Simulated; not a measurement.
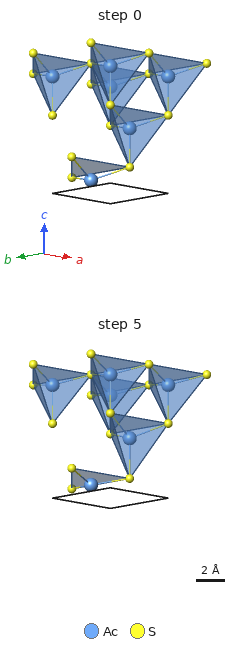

The structure of a slab of composition AcS (cut from the F-43m phase) before (top) and after (bottom) a relaxation, at one scale.

Style: polyhedral. Shown: the cell of the calculation, outlined in the plane, without the vacuum, from a free direction.

The slab is the (1 1 1) face of AcS.

The calculation used an electronic-structure code, DFT r2SCAN, scalar-relativistic, plane waves, PAW. Settings: plane-wave cutoff 600 eV; k-point mesh 9 × 9 × 1; occupations gaussian; smearing width 0.1 eV; no spin polarisation; dipole correction; atoms relaxed in a fixed cell; force threshold 0.02 eV/Å; at most 60 steps.

### What changed between the two?

The largest move relative to the structure's centre is that of an Ac atom, 0.32 Å along the normal (+c). Largest moves by element: Ac 0.32 Å, S 0.18 Å. The lattice vectors keep their values. Near-neighbour distances that change, for instance: Ac–S 2.935 → 2.808 Å, Ac–S 2.935 → 3.036 Å, Ac–S 2.935 → 2.875 Å, Ac–S 2.935 → 2.981 Å. Among the angles between lasting bonds that change: Ac–S–Ac 109.5° → 99.8°, Ac–S–Ac 109.5° → 117.2°, S–Ac–S 109.5° → 117.2°. Over 5 geometry steps the energy falls by 0.226 eV per cell of the calculation. Largest force component: 0.6 eV/Å at the start, 0.0048 eV/Å at the end. Cost: 6.5 min on 2 threads of Arm Neoverse V1 (shared host), peak memory 3.2 GiB.

Limits of the set-up: the cell has an odd number of electrons but was run without spin polarisation.
